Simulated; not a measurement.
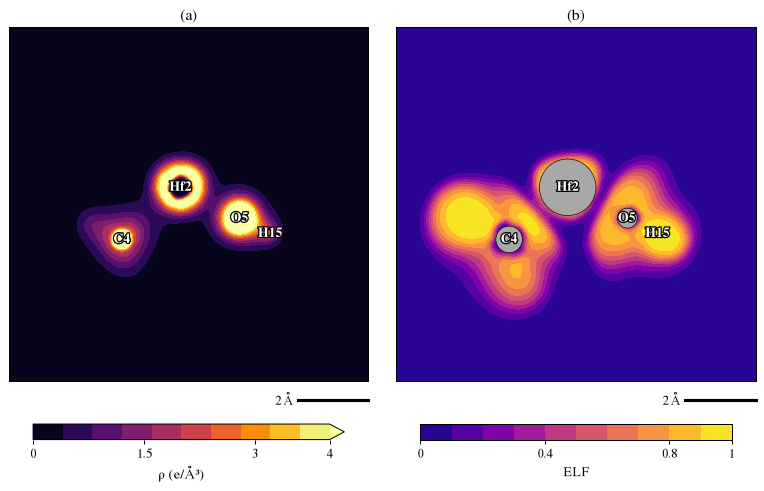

C₃H₁₀HfO (SMILES [CH3][Hf]([CH3])([CH3])[OH]). (a) electron density; (b) electron localisation function on the plane of atoms C4, Hf2 and O5. Grey discs cover the atomic cores in the ELF map.

Geometry: PBE0-D4/def2-TZVP; core potentials replace the inner electrons of Hf.

Theory: RKS PBE0-D4/def2-TZVPP.

Input

```
crystal:
  periodic: [false, false, false]
  atoms:
    - {symbol: C, position_ang: [-1.884785, -0.698080, 0.650085]}
    - {symbol: Hf, position_ang: [0.024921, 0.358520, 0.216465]}
    - {symbol: C, position_ang: [1.697818, -1.012856, 0.738011]}
    - {symbol: C, position_ang: [0.113705, 0.732348, -1.975188]}
    - {symbol: O, position_ang: [0.145469, 1.994897, 1.197260]}
    - {symbol: H, position_ang: [-2.233489, -0.582439, 1.682121]}
    - {symbol: H, position_ang: [-1.769009, -1.774865, 0.464920]}
    - {symbol: H, position_ang: [-2.691593, -0.346172, -0.005993]}
    - {symbol: H, position_ang: [1.837682, -1.755052, -0.059916]}
    - {symbol: H, position_ang: [2.658068, -0.504562, 0.879005]}
    - {symbol: H, position_ang: [1.488141, -1.570443, 1.659888]}
    - {symbol: H, position_ang: [1.148573, 0.856463, -2.319370]}
    - {symbol: H, position_ang: [-0.442031, 1.620787, -2.295002]}
    - {symbol: H, position_ang: [-0.304056, -0.125444, -2.520056]}
    - {symbol: H, position_ang: [0.210587, 2.806889, 1.687780]}
basis:
  gaussian: {orbitals: def2-TZVPP}
hamiltonian: {xc: pbe0, dispersion: d4}
output: {orbitals: {seedname: orbitals}}
```

Launched as:

```sh
dft run in.yaml --threads 4 --pin off --events-out ev --progress --plain --max-ram 11315MiB
```

Q: What do the fields say about this system?

A:
- Atoms in the plane: Hf, C, O and H.
- Hf–O (1.91 Å): ρ at the midpoint is about 0.88 e/Å³; the ELF peaks at about 0.80 in the valence shell of O, 0.5 Å from its nucleus, and drops to about 0.20 between the two atoms.
- C–Hf (2.23 Å): ρ at the midpoint is about 0.68 e/Å³; the ELF peaks at about 0.95 in the valence shell of C, 0.7 Å from its nucleus, and is about 0.50 at the midpoint.
- O–H (0.95 Å): the density is about 3.9 e/Å³ at the midpoint; the ELF climbs to about 1 towards the hydrogen, as it does in any bond to H (an ordinary covalent bond to hydrogen).

Time and hardware: the PBE0-D4/def2-TZVPP single point behind this (15 atoms in its input) took 5.5 s of wall time on 4 threads of Arm Neoverse V1. The host was shared, and the program was a development build.
